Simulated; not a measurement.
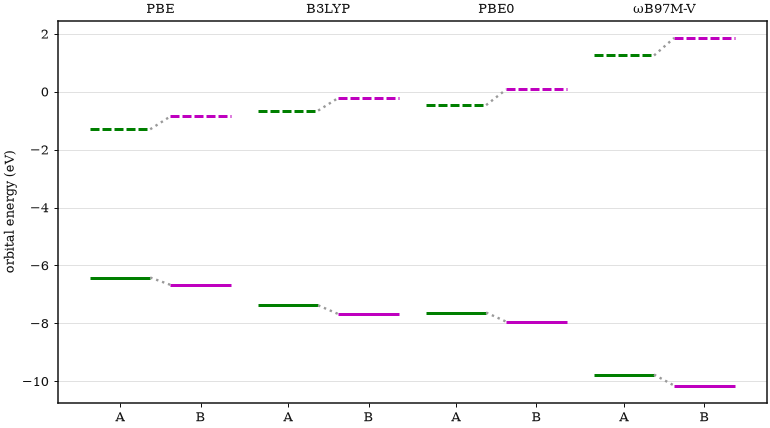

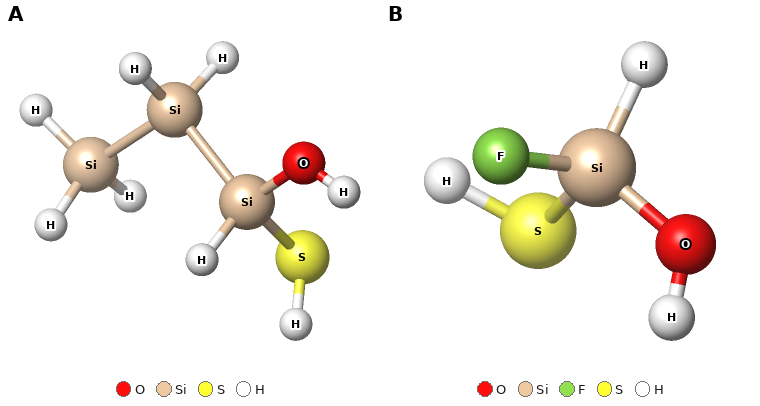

One change: A, Si₃H₈SO (SMILES O[Si@H](S)[SiH2][SiH3]), becomes B, SiH₃SOF (SMILES O[Si@H](F)S). Si₂H₅ on Si is replaced by F. HOMO (solid) and LUMO (dashed) computed in def2-TZVPP at PBE0-D4/def2-TZVP geometries, both minima by their frequencies, gas phase. Empty levels above zero depend strongly on the basis.

**What does the change do to HOMO and LUMO?**

PBE: the HOMO falls by 0.25 eV, the LUMO rises by 0.44 eV, and the separation goes from 5.12 to 5.82 eV. B3LYP: the HOMO falls by 0.30 eV, the LUMO rises by 0.44 eV, and the separation goes from 6.73 to 7.46 eV. PBE0: the HOMO falls by 0.32 eV, the LUMO rises by 0.54 eV, and the separation goes from 7.16 to 8.02 eV. ωB97M-V: the HOMO falls by 0.38 eV, the LUMO rises by 0.61 eV, and the separation goes from 11.02 to 12.01 eV.

**Do the functionals agree on the effect?**

They agree on the direction for both levels; the HOMO shift lies between −0.38 and −0.25 eV and the LUMO shift between 0.44 and 0.61 eV, while the separations themselves differ by up to 6.2 eV between functionals.

Caveats: one conformer of each flexible molecule.
